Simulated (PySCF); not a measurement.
Geometry relaxation of B₂H₃SF

The run: geometry relaxation of B₂H₃SF, SMILES BSBF. Method and program: PBE0-D3(BJ)/def2-SVP geometry optimisation, gas phase (PySCF 2.14.0).

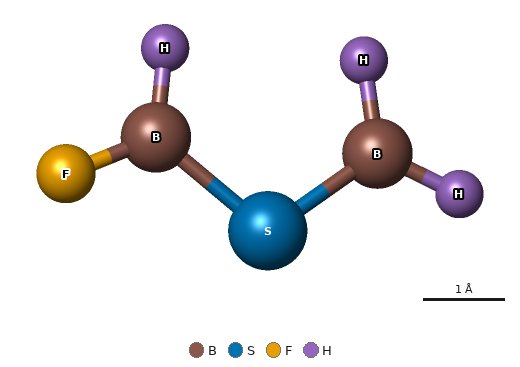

The input geometry (ball-and-stick view, seen at a tilt).

The input
```
{"job": {"xc": "PBE0", "basis": "def2-SVP", "d3": "d3bj", "grid": 1, "shake": 0.01, "kind": "geom"}, "charge": 0, "multiplicity": 1}
B      1.408020     0.315990     0.036360
S      0.250690    -0.340950     1.210990
B     -1.339940    -0.347580     0.337190
F     -2.347330    -0.795530     0.965020
H      1.008790     0.653860    -1.035440
H      2.495080     0.454780     0.361510
H     -1.441360     0.030320    -0.754600
```

The first line tells a small driver script what to run in PySCF; the rest is the geometry in Å.

Machine: 1 CPU thread, shared host.

Command:
```bash
OMP_NUM_THREADS=1 python <driver script> task.json out
```

What the program printed
```
step   0  E = -549.06733468  max force = 0.039405
step   1  E = -549.07285864  max force = 0.009468
step   2  E = -549.07304231  max force = 0.005253
step   3  E = -549.07310217  max force = 0.002976
step   4  E = -549.07313501  max force = 0.001111
step   5  E = -549.07315191  max force = 0.001048
step   6  E = -549.07315081  max force = 0.000326
optimisation converged
```

Trajectory as extended XYZ (Å, eV, eV/Å), 7 frames, from step=0 to step=6
```
7
Properties=species:S:1:pos:R:3:forces:R:3 step=0 energy=-14940.88320
B     1.4080    0.3160    0.0364   -1.5785   0.0843  -0.5863
S     0.2507   -0.3409    1.2110    0.2399  -0.2273   0.6778
B    -1.3399   -0.3476    0.3372    1.8905   0.4671  -0.3185
F    -2.3473   -0.7955    0.9650   -2.0263  -0.8931   1.2226
H     1.0088    0.6539   -1.0354   -0.0203   0.0401  -0.3284
H     2.4951    0.4548    0.3615    1.5981   0.0905   0.5269
H    -1.4414    0.0303   -0.7546   -0.1034   0.4383  -1.1942
7
Properties=species:S:1:pos:R:3:forces:R:3 step=1 energy=-14941.03351
B     1.2536    0.5466    0.0817    0.3075   0.0146   0.0719
S     0.1830   -0.2100    1.2978   -0.0173  -0.0350   0.0711
B    -1.3903   -0.2996    0.3862   -0.4868  -0.1210   0.2417
F    -2.4418   -0.7948    1.0319    0.4433   0.1738  -0.3227
H     0.8515    0.8518   -1.0074   -0.0541   0.0163  -0.0628
H     2.4034    0.7226    0.4235   -0.1962  -0.0052  -0.0629
H    -1.5109    0.0820   -0.7529    0.0036  -0.0435   0.0637
7
Properties=species:S:1:pos:R:3:forces:R:3 step=2 energy=-14941.03851
B     1.2567    0.5427    0.0847    0.0012   0.0401  -0.0104
S     0.1849   -0.2026    1.3113   -0.0201   0.0081   0.0996
B    -1.3895   -0.2851    0.3973   -0.2188  -0.2331  -0.0230
F    -2.4384   -0.8191    0.9990    0.2701   0.1425  -0.0620
H     0.8305    0.8329   -1.0029    0.0165   0.0030  -0.0052
H     2.4000    0.7365    0.4129   -0.0462  -0.0233  -0.0126
H    -1.4954    0.0931   -0.7415   -0.0027   0.0626   0.0137
7
Properties=species:S:1:pos:R:3:forces:R:3 step=3 energy=-14941.04014
B     1.2521    0.5477    0.0902   -0.1530  -0.0215  -0.0463
S     0.1789   -0.1956    1.3201    0.0602   0.0425  -0.0408
B    -1.3835   -0.2949    0.3856    0.0512  -0.0075   0.0466
F    -2.4133   -0.8379    0.9938   -0.0996  -0.0445   0.0007
H     0.8257    0.8199   -1.0043    0.0359   0.0027   0.0451
H     2.3883    0.7481    0.4162    0.0975   0.0156   0.0294
H    -1.4997    0.1111   -0.7409    0.0078   0.0127  -0.0348
7
Properties=species:S:1:pos:R:3:forces:R:3 step=4 energy=-14941.04103
B     1.2490    0.5535    0.0906   -0.0308  -0.0260  -0.0082
S     0.1793   -0.1903    1.3217   -0.0028  -0.0012  -0.0082
B    -1.3836   -0.3036    0.3883   -0.0133   0.0571  -0.0241
F    -2.4228   -0.8454    0.9838    0.0125  -0.0424   0.0317
H     0.8329    0.8288   -1.0051   -0.0088   0.0046   0.0159
H     2.3886    0.7478    0.4195    0.0278   0.0162   0.0158
H    -1.4947    0.1076   -0.7380    0.0154  -0.0084  -0.0229
7
Properties=species:S:1:pos:R:3:forces:R:3 step=5 energy=-14941.04149
B     1.2475    0.5569    0.0928    0.0539   0.0042   0.0334
S     0.1752   -0.1838    1.3217   -0.0153   0.0081   0.0016
B    -1.3859   -0.3014    0.3856   -0.0056  -0.0424  -0.0172
F    -2.4162   -0.8620    0.9815    0.0222   0.0245  -0.0181
H     0.8348    0.8368   -1.0015   -0.0205   0.0027  -0.0147
H     2.3890    0.7497    0.4256   -0.0300  -0.0010  -0.0060
H    -1.4957    0.1022   -0.7449   -0.0047   0.0039   0.0209
7
Properties=species:S:1:pos:R:3:forces:R:3 step=6 energy=-14941.04146
B     1.2476    0.5589    0.0977    0.0077   0.0120   0.0086
S     0.1732   -0.1829    1.3240   -0.0038  -0.0057   0.0091
B    -1.3831   -0.3059    0.3806    0.0110  -0.0004  -0.0078
F    -2.4140   -0.8680    0.9722   -0.0037  -0.0016  -0.0043
H     0.8285    0.8355   -0.9957    0.0069   0.0033  -0.0094
H     2.3877    0.7572    0.4294   -0.0168  -0.0025  -0.0013
H    -1.4911    0.1035   -0.7475   -0.0014  -0.0051   0.0051
```

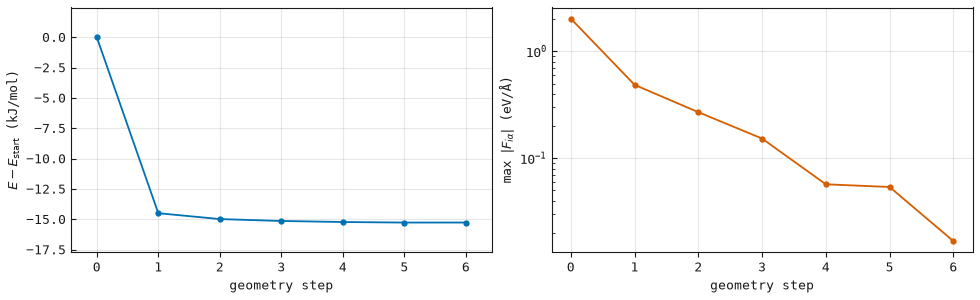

Progress of the relaxation, step by step (steps are counted from 0).

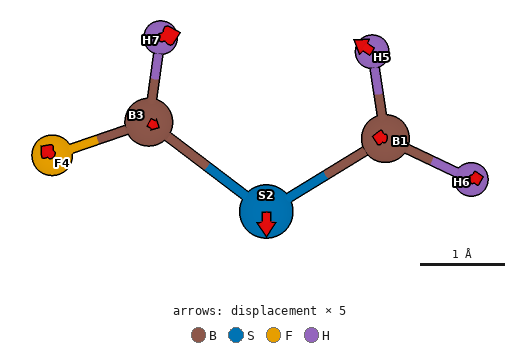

The starting structure with the displacements as red arrows, magnified 5 times (ball-and-stick view, seen at a tilt). The two geometries are laid on each other by the best rigid fit. The atom that moves furthest after the best rigid fit is S2 (0.063 Å). By element the largest moves are S 0.063 Å, H 0.063 Å, F 0.044 Å, B 0.038 Å. Among the contacts that change: B1–H6 1.143 → 1.204 Å, B3–F4 1.269 → 1.315 Å, B3–H7 1.160 → 1.205 Å, B1–S2 1.775 → 1.791 Å. Among the angles that change: B1–S2–B3 104.7° → 100.7°. Over 6 geometry steps the energy falls by 15.3 kJ/mol. Largest force component: 2 eV/Å at the start, 0.017 eV/Å at the end. (Atoms are counted from 1 in the order of the input.)

Summary

```csv
quantity,value
outcome,converged
total energy,−549.073151 hartree
dipole moment,0.76 D
point group,C1
wall time,11 s
peak memory,0.32 GiB
```

Hardware used: one thread of Arm Neoverse V1. The machine was shared with other jobs.
